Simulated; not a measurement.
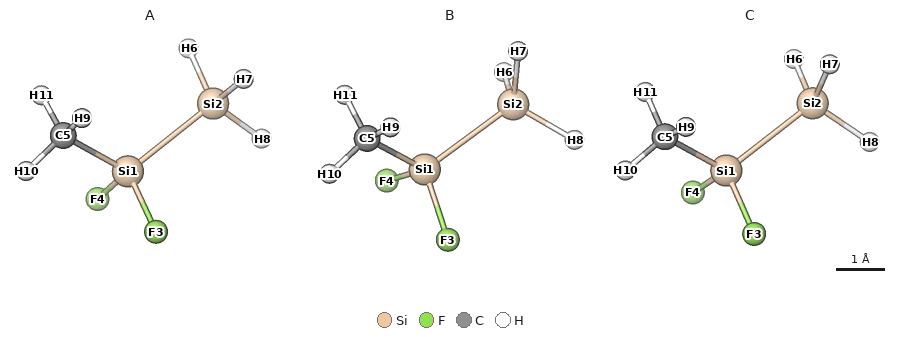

3 geometries from one relaxation of CH6F2Si2, in shuffled order. Style: ball-and-stick. Shown at a tilt.



Level of theory: RKS PBE0-D4/def2-TZVP. Set-up: force threshold 0.005 eV/Å; at most 200 steps.

Order the frames from highest to lowest energy.

Answer. B, C, A. They are steps 0, 7, 16, at +0.048 eV, +0.015 eV relative to the last. Over 15 accepted moves (16 points after the start) the energy falls by 0.048 eV. Largest force component: 0.4 eV/Å at the start, 0.0016 eV/Å at the end. The line search rejected the trial step at point 4 of the run, counted from 0. The largest moves after the best rigid fit, 0.83 Å, are those of H7 and H8. By element the largest moves are H 0.83 Å, F 0.51 Å, C 0.17 Å, Si 0.11 Å. Some distances before and after: Si2–H7 1.497 → 1.488 Å, Si1–F3 1.604 → 1.598 Å, Si2–H8 1.482 → 1.486 Å. Among the angles between lasting bonds that change: H6–Si2–H7 105.1° → 108.6°, Si1–Si2–H8 113.1° → 110.5°, Si2–Si1–F3 110.5° → 108.4°. Among other motions, groups turn about Si1–Si2 by about 45°.

Time and hardware: the PBE0-D4/def2-TZVP relaxation behind this (11 atoms in its input) took 24 s of wall time on one NVIDIA H100 GPU, with 4 threads of AMD EPYC 7R13. The host and GPU were shared, so the time is rough. The program was a development build.
